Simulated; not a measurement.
# Run report: CaPb3, single-point calculation

- system: CaPb3 (P6₃/mmc, 8 atoms in the cell)
- method: DFT, PBE, plane waves, norm-conserving potentials

The structure was made by swapping elements on the sites of another compound; it need not be a known phase.

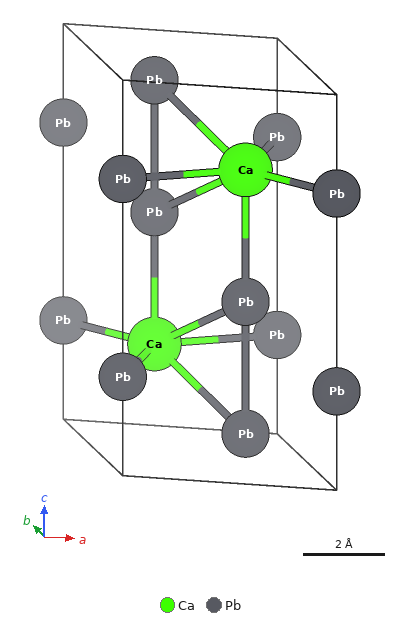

The input geometry (ball-and-stick view of the cell of the calculation, seen slightly off an axis).

### Input file
```yaml
crystal:
  lattice:
    - [5.4759585311, 0.0, 0.0]
    - [-2.7379792655, 4.742319198, 0.0]
    - [0.0, 0.0, 10.1784034048]
  atoms:
    - { symbol: Ca, position: [0.3333333333, 0.6666666667, 0.25] }
    - { symbol: Ca, position: [0.6666666667, 0.3333333333, 0.75] }
    - { symbol: Pb, position: [0.0, 0.0, 0.25] }
    - { symbol: Pb, position: [0.0, 0.0, 0.75] }
    - { symbol: Pb, position: [0.3333333333, 0.6666666667, 0.5833234301] }
    - { symbol: Pb, position: [0.6666666667, 0.3333333333, 0.0833234301] }
    - { symbol: Pb, position: [0.3333333333, 0.6666666667, 0.9166765699] }
    - { symbol: Pb, position: [0.6666666667, 0.3333333333, 0.4166765699] }
kpoints:
  mp_grid: { grid: [18, 18, 6] }
hamiltonian:
  xc: pbe
  pseudopotentials: { kind: nc, accuracy: standard }
scf:
  occupations: { method: gaussian, width: 0.1 }
  mixing: { preconditioner: none }
output:
  forces: true
  eigenvalues: true
  stress: true
```

Machine: 1 thread of Intel Xeon (Sapphire Rapids), 192 GiB of memory available, shared host.

Run as:
```bash
dft run input.yaml --threads 1 --pin off --max-ram 2560MiB --backend cpu --events-out ev --progress --plain --runs-dir out
```

### What the program printed
```
Engine: dft, x86_64-unknown-linux-gnu
Pseudopotentials: kind: nc
Pseudopotential: Ca, nc, valence charge 10, recommended cutoff 925.187132 eV (normal), Ca.nc.paw (PseudoDojo's, or run here from an input of PseudoDojo's; its table is named by hamiltonian.pseudopotentials.accuracy)
Pseudopotential: Pb, nc, valence charge 14, recommended cutoff 850 eV (normal), Pb.nc.paw (PseudoDojo's, or run here from an input of PseudoDojo's; its table is named by hamiltonian.pseudopotentials.accuracy)
Functional definition: PBE
  parameter kappa = 0.804
  parameter beta = 0.06672455060314922
  exchange = pbe_x(kappa = kappa, mu = beta*pi^2/3)
  correlation = pbe_c(beta = beta)
name one with --spill-dir DIR, on a local disk that has 1006.5 MiB free on top of a fifth of its size, which is kept free (a 1 TiB disk: 205.79 GiB free)
with nothing else changed it takes a maximum of at least 2.89 GiB, with nothing to spare, and 3.18 GiB leaves up to a tenth: --max-ram 3.18GiB where that set the maximum, else more of the term that did, and with no share typed, where 3.18 GiB is over 0.88 of the host's memory or its container's limit, a share of 0.88 or more that holds the maximum too (--max-ram-frac F), where one does; The budget is ten elevenths of this run's memory maximum, which was set by `override`, `--max-ram`. Only more of that lifts it, as far as the next of its terms, where there is one: `probe`, the memory found free on the host or within its container's limit (plus what this process already holds); `hard-limit-fraction`, `--max-ram-frac`'s share of the host's memory or its container's limit, at most the whole. Or run on fewer --threads (every phase holds memory for each worker), or reduce the deck (k-points, bands, cutoff, basis.xc_grid; a resume cannot: its deck is fixed); --dry-run prints the memory plan (there is none under scf.eigensolver.kind: dense, nor of a phonons: deck that is refused for the q-mesh of its integrals; under relax.cell it leaves out what runs after the relaxation; the manual's page Python interface lists what else it leaves out, under The engine at run.memory_plan())
```

### Outcome

| quantity | value |
| --- | --- |
| outcome | refused by the program |
| space group (tolerance 0.01 Å) | P6₃/mmc (194) |

### Diagnosis

Settings chosen away from the usual ones: kpoints.mp_grid.grid set to [18, 18, 6] (from [12, 12, 4]); scf.mixing.preconditioner set to none; hamiltonian.pseudopotentials set to {"kind": "nc", "accuracy": "standard"}; basis.ecutwfc removed. The program refused the input: “memory limit exceeded: the `cold-start seed` phase needs 2.89 GiB against the run's memory maximum of 2.50 GiB; largest carriers: wavefunctions 2.35 GiB, unmodelled-tail allowance 0.28 GiB, plane-wave basis 0.16 GiB, ion tables 0.07 GiB, trial-orbital tables 0.02 GiB …”

Run time: the run behind this (8 atoms in its input) lasted 6.3 s of wall time on one thread of Intel Xeon Platinum 8488C (Sapphire Rapids). The machine was shared, and the program was a development build.
